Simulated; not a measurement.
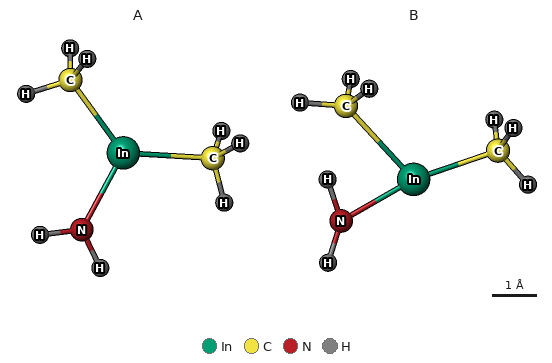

Two geometries of C$_{2}$H$_{8}$InN (started from a transition state, displaced along its imaginary mode), drawn at one scale. One is the start of a relaxation, the other its converged end. A ball-and-stick model, seen at a tilt.

All numbers below come from RKS PBE0-D4/def2-TZVP. Settings: force threshold 0.005 eV/Å; at most 200 steps.

### Which geometry has the lower energy?

Structure A is the relaxed one. An H atom moves most after the best rigid fit: 1.31 Å. By element the largest moves are H 1.31 Å, In 0.72 Å, C 0.60 Å, N 0.45 Å. Among the contacts that change: C–In 2.394 → 2.149 Å, In–N 1.959 → 2.021 Å, C–In 2.108 → 2.149 Å, H–N 1.031 → 1.007 Å. Among the angles between lasting bonds that change: N–In–C 168.9° → 114.4°, In–N–H 80.6° → 124.6°, C–In–N 75.3° → 114.4°. The energy falls by 221.6 kJ/mol in 12 accepted moves (13 points after the start). Largest force component: 1.9 eV/Å at the start, 0.00047 eV/Å at the end. The line search rejected the trial step at point 9 of the run, counted from 0. Cost: 22 s on 8 threads of Arm Neoverse V2 (shared host).
